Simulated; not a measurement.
# Band gap of ZrSe2 (1T monolayer) from density functionals to GW, part 2 of 2

What gap does each level of theory give for ZrSe2 (1T monolayer), and in what time?

Density functionals, hybrids and G0W0, plane waves, PAW. Known limits of the many-body steps: finite bands, screening cutoff and k mesh; no spin-orbit coupling in G0W0.

So far. Step 4 (HSE06 on the 6×6×1 mesh): Over mesh and listed points the gap is 1.063 eV, from k = Γ to k = (0.500, 0.000, 0.000). The least direct gap found is 1.855 eV, at k = Γ. HSE06 against PBE: 1.063 − 0.400 = +0.663 eV, with the same mesh, files and cutoff, and both edges at the same k points. Step 5 (G0W0@PBE, 6×6×1 mesh, 535 empty bands, screening to 75 …): Over 6 of 7 irreducible mesh points the G0W0 gap is 1.203 eV, from k = Γ to k = (0.000, -0.500, 0.000).

In doubt: masses and optical values from hybrid runs of this build are listed as unsure (step 6), which bears on the screening that GW takes from such a start.

**6. G0W0@HSE06, 6×6×1 mesh, 248 empty bands, screening to 45 eV, PAW set soft_1 files**

This step: G0W0 on HSE06, plane waves, PAW; PAW set soft_1.

Contents of input.yaml:

```yaml
crystal:
  lattice:
    - [3.7636577086, 0.0, 0.0]
    - [-1.8818288543, 3.2594231868, 0.0]
    - [0.0, 0.0, 29.6]
  atoms:
    - { symbol: Zr, position: [0.0, 0.0, 0.5] }
    - { symbol: Se, position: [0.3333333333, 0.6666666667, 0.5536515702] }
    - { symbol: Se, position: [0.6666666667, 0.3333333333, 0.4463484298] }
  periodic: [true, true, false]
kpoints:
  mp_grid: { grid: [6, 6, 1] }
hamiltonian:
  xc: hse06
  pseudopotentials: { kind: paw, paw: { folder: soft_1 } }
scf:
  occupations: { method: fixed }
gw:
  n_empty_bands: 248
  ecut_chi: 45
  qp_bands: [v2, c2]
  qp_kpoints: band_edges
  screening: { model: contour_deformation }
```

The run is started by

```sh
$ dft run input.yaml --threads 8 --pin off --max-ram 17510MiB --backend cpu --events-out ev --progress --plain --runs-dir out
```

Numbers of over 12 decimals in the logs are rounded to 6 here.

The program printed:

```text
[...]
Crystal: 3 atoms, lattice volume = 363.114 Å³
Basis set: ecut = 420 eV, 7131 PW (Γ)
Bands: 27, of which v1, the nominal top of the filled ones, is band 22 counted from 1 (21 counted from 0)
Symmetry: 12 space group operations
[...]
k-points: 7 of 36
[...]
SCF iter   7: F=-15126.081346 eV  HF=-15126.081349 eV  |F-HF|=3.44e-6  |Δ(HF+E_count)|=   1.84e-5  Δρ=3.58e-5  dr2=5.56e-6  ethr=1.63e-7  ⟨swp⟩=4.0  Hψ=558  notcnv=0
[...]
1    23     -4.3083    -9.8537    -4.0762   -14.5181  0.7397    -3.7068    -3.7199  root
     1    24     -3.4261   -10.5573    -4.3858   -15.5465  0.7244    -2.8067    -2.8227  root
[...]
5    21     -8.4074   -17.0783     2.0956   -15.0323  0.7173    -8.3578    -8.3578  root
     5    22     -7.8018   -17.1933     2.1093   -15.1096  0.7296    -7.7762    -7.7762  root
     5    23     -4.0923    -9.9082    -3.9721   -14.4505  0.7368    -3.5087    -3.5221  root
     5    24     -2.8383   -10.1192    -4.7115   -15.4026  0.7146    -2.2530    -2.2664  root
[key lines of the parts left out:]
Free energy (F): -15131.694962 eV
Fermi energy:    -6.088109 eV
```

Wall time 3 min (8 threads of Arm Neoverse V1, shared host); peak memory 8.9 GiB; 22 min of CPU time.

Numbers from this step:

```
bands summed                                    : 270
plane waves in the screening matrix             : 237
G0W0 gap over the corrected points              : 1.527 eV
k of the valence top                            : 0, 0, 0
k of the conduction bottom                      : 0, -0.5, 0
starting gap on the mesh                        : 1.063 eV
Z at the valence top                            : 0.7553
Z at the conduction bottom                      : 0.7476
least direct G0W0 gap over the corrected points : 2.365 eV
```

Over 6 of 7 irreducible mesh points the G0W0 gap is 1.527 eV, from k = Γ to k = (0.000, -0.500, 0.000). The HSE06 gap of this run on the mesh is 1.063 eV. The two states that bound the G0W0 gap lie that far apart at the start, so the correction of the gap is 1.527 − 1.063 = +0.464 eV. G0W0@HSE06 against G0W0@PBE with 557 bands: 1.527 − 1.203 = +0.324 eV. The runs also differ in empty bands (535 and 248) and screening cutoff (eV) (75.0 and 45), so how much of this comes from the start alone is not known.

**7. The ladder**

Each gap is the least one over the points named; times are wall times on shared hosts, not benchmarks. A G0W0 time includes the run's own self-consistent start. Runs with listed points see these and the mesh alone, so an edge that moves elsewhere is missed. Rows marked * are further runs, not shown as steps, whose inputs differ from the G0W0 step on the same start in the columns given; solver thresholds can differ too. Symmetry makes (0.500, 0.000, 0.000) and (0.000, -0.500, 0.000) one point.

| level | mesh | files, cutoff | bands summed, screening | points | gap (eV) | valence top | conduction bottom | least direct gap (eV) | time |
| --- | --- | --- | --- | --- | --- | --- | --- | --- | --- |
| PBE | 6×6×1 | soft_1 PAW, 420 eV | - | mesh and path | 0.400 | Γ | (0.500, 0.000, 0.000) | 1.091 | 1.8 s |
| PBE+SOC | 6×6×1 | soft_1 PAW, 420 eV | - | mesh and listed points | 0.245 | Γ | (0.500, 0.000, 0.000) | 0.930 | 7.9 s |
| HSE06 | 6×6×1 | soft_1 PAW, 420 eV | - | mesh and listed points | 1.063 | Γ | (0.500, 0.000, 0.000) | 1.855 | 40 s |
| G0W0@PBE* | 6×6×1 | soft_1 PAW, 420 eV | 238, 41 eV | 6 of 7 irreducible mesh points | 1.112 | Γ | (0.000, -0.500, 0.000) | 1.933 | 27 s |
| G0W0@PBE | 6×6×1 | soft_1 PAW, 420 eV | 557, 75 eV | 6 of 7 irreducible mesh points | 1.203 | Γ | (0.000, -0.500, 0.000) | 2.008 | 2.3 min |
| G0W0@HSE06 | 6×6×1 | soft_1 PAW, 420 eV | 270, 45 eV | 6 of 7 irreducible mesh points | 1.527 | Γ | (0.000, -0.500, 0.000) | 2.365 | 3 min |

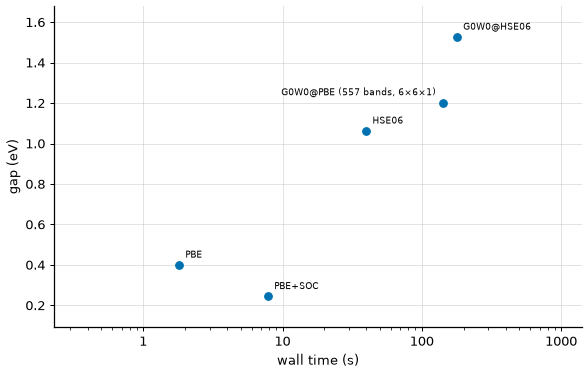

Gap against wall time for the runs shown as steps.

**8. Results**

| Property | Result |
| --- | --- |
| PBE, over mesh and path | 0.400 eV |
| PBE+SOC, over mesh and listed points | 0.245 eV |
| HSE06, over mesh and listed points | 1.063 eV |
| G0W0@PBE (557 bands, 6×6×1), over 6 of 7 irreducible mesh points | 1.203 eV |
| G0W0@HSE06, over 6 of 7 irreducible mesh points | 1.527 eV |
| known limits | finite bands, screening cutoff and k mesh; no spin-orbit coupling in G0W0 |

**Reading.** The rows run from 0.245 eV (PBE+SOC) to 1.527 eV (G0W0@HSE06). They differ in bands and screening cutoff of G0W0 and the points over which the gap was sought as well as in level, so only pairs that share these are like for like. PBE+SOC against PBE: 0.245 − 0.400 = −0.155 eV, with the same mesh, set of files (read in its fully relativistic form for the spin-orbit run) and cutoff, and both edges at the same k points. The spin-orbit run sees mesh and listed points alone, so its gap is an upper bound: the coupling can move an edge off these points, and the change over the zone, its sign included where it is small, is not known. HSE06 against PBE: 1.063 − 0.400 = +0.663 eV, with the same mesh, files and cutoff, and both edges at the same k points. G0W0@PBE (557 bands, 6×6×1) moves the gap of its own start on the mesh by 1.203 − 0.400 = +0.803 eV, between the same two levels. Both edges that PBE shows over mesh and path lie at k points where levels were corrected. Levels at other points were not corrected, so a lower G0W0 gap elsewhere in the zone is not ruled out. G0W0@HSE06 moves the gap of its own start on the mesh by 1.527 − 1.063 = +0.464 eV, between the same two levels. Both edges that HSE06 shows over mesh and listed points lie at k points where levels were corrected. Levels at other points were not corrected, so a lower G0W0 gap elsewhere in the zone is not ruled out. What spin-orbit coupling does to the G0W0 levels was not computed, so no sum with the G0W0 gap is formed. For G0W0@PBE: from 238 bands and 41 eV to 557 bands and 75 eV the gap moves by 1.203 − 1.112 = +0.091 eV; bands and screening cutoff rise together, so their parts are not told apart. Two runs can't test a law of convergence, so the limit is not known. The other G0W0 rows are shown at one basis each (270 bands), so their distance from the limit is not known here. The G0W0 runs are scalar-relativistic. No pair of G0W0 runs that differ in the mesh alone is shown (6×6×1 is a supercell whose nearest images lie 23 Å apart), so the error from the mesh is not known here. G0W0 is shown with one set of atomic data (soft_1 PAW), so the error from the files is not known here.

[Paths, hosts, dates, memory and timing lines, banners, echoed tables and standing remarks are left out of the program output.]

[Logs are printed without paths, hosts, clocks, repeated set-up lines and the standing remarks that a program may print on its own settings, such as how far it seeks lower states.]

[Runs of the session that timed out or met a known fault of the program may be left out.]

[Cells called generated may have been cut or substituted from an entry of the Crystallography Open Database or the Materials Project.]

[Hosts, paths, dates, database ids (printed as entryN), source tags and the programs' standing remarks are cut or masked in the printed files.]
